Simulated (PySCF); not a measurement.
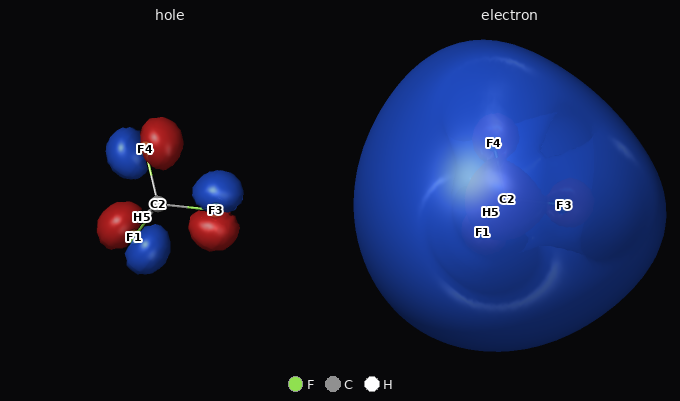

Figure. CHF3, SMILES `FC(F)F`. Leading natural transition orbital pair of S₂ (TDA singlet states); the surfaces enclose about 85 % of each orbital's density.

PySCF calculation, PBE0/def2-SVPD, gas phase; geometry: GFN2-xTB. No frequency check shows the geometry to be a minimum.

Input script:

```python
import numpy as np
from pyscf import gto, scf, dft, tdscf
from pyscf.scf import atom_ks, atom_hf
from scipy.linalg import block_diag

def solve(mol, dm0=None, hcore=None):
    mf = (dft.UKS if mol.spin else dft.RKS)(mol, xc='pbe0')
    mf.grids.level = 3
    mf = mf.density_fit(auxbasis='def2-universal-jkfit')
    mf.conv_tol, mf.max_cycle = 1e-8, 80
    if hcore is not None:
        mf.get_hcore = lambda *args: hcore
    mf.kernel(dm0)
    if not mf.converged:
        mf = mf.newton().run(mf.mo_coeff, mf.mo_occ, max_cycle=30)
    assert mf.converged, 'SCF not converged'
    return mf

mol = gto.M(atom='''
F      0.01072    -1.24351     0.12827
C     -0.00013    -0.00003    -0.33706
F     -1.08219     0.61254     0.12835
F      1.07165     0.63100     0.12818
H     -0.00080     0.00004    -1.44091
''', basis='def2-svpd', charge=0, spin=0, verbose=4)
mf = solve(mol)
td = mf.TDA()
td.nstates, td.singlet, td.conv_tol = 6, True, 1e-5
td.kernel()
td.analyze()
x, y = np.array([p[0] for p in td.xy]), np.array([p[1] + 0 * p[0] for p in td.xy])
f, mu = td.oscillator_strength(), td.transition_dipole()
nto = [td.get_nto(state=i + 1, verbose=4) for i in range(len(td.e))]
# spherically averaged free atoms, for the promolecule
atm = atom_ks.get_atm_nrks(mol, xc='pbe0')
pro = block_diag(*[(atm[a[0]][2] * atm[a[0]][3]) @ atm[a[0]][2].T for a in mol._atom])
np.savez('result.npz', e=td.e, f=f, ok=td.converged, w=[n[0] for n in nto], nto=[n[1] for n in nto], x=x, y=y, c=mf.mo_coeff, occ=mf.mo_occ, eps=mf.mo_energy, pro=pro, mu=mu)
```

Run with:

```sh
OMP_NUM_THREADS=1 python input.py
```

The run took 67 s on 1 thread of Arm Neoverse V2, with other jobs on the host, peak memory 0.48 GiB.

> Give its energy and the atoms that hole and electron lie on.

11.56 eV (107 nm), f = 0.000 (dark), diffuse (Rydberg-like) orbital; the leading pair carries 99 %; hole on F1, F3 and F4 (32 % each), electron on H5 (39 %), C2 (21 %) and F1, F3 and F4 (14 % each) (atom shares of so diffuse an orbital are rough); their centroids lie 1.3 Å apart. In canonical orbitals it is mainly HOMO−1 → LUMO (99 %). The HOMO–LUMO gap is 12.30 eV.
